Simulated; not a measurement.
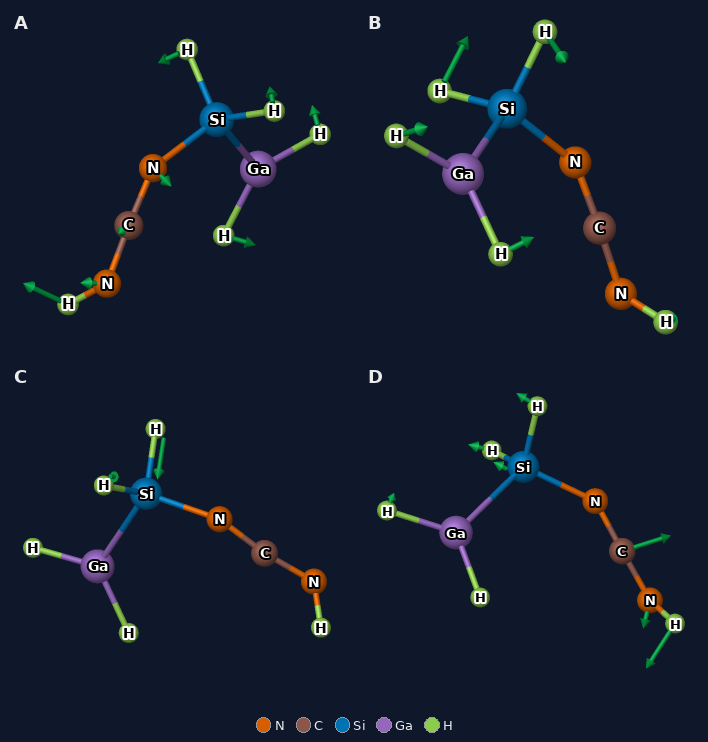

4 normal modes of one molecule or complex, as arrows. Harmonic vibrations computed with RKS PBE0-D4/def2-TZVP at a stationary point of the same level.

> Match the panels to the wavenumbers 52 cm⁻¹, 344 cm⁻¹, 595 cm⁻¹, 2198 cm⁻¹.

A: 52 cm⁻¹
B: 344 cm⁻¹, Ga–Si–H bending
C: 2198 cm⁻¹, Si–H stretching
D: 595 cm⁻¹

Timing: the PBE0-D4/def2-TZVP vibrational analysis behind this (10 atoms in its input) took 2.1 min of wall time on one NVIDIA H100 GPU, with 2 threads of AMD EPYC 7R13. The host and GPU were shared, and the program was a development build.
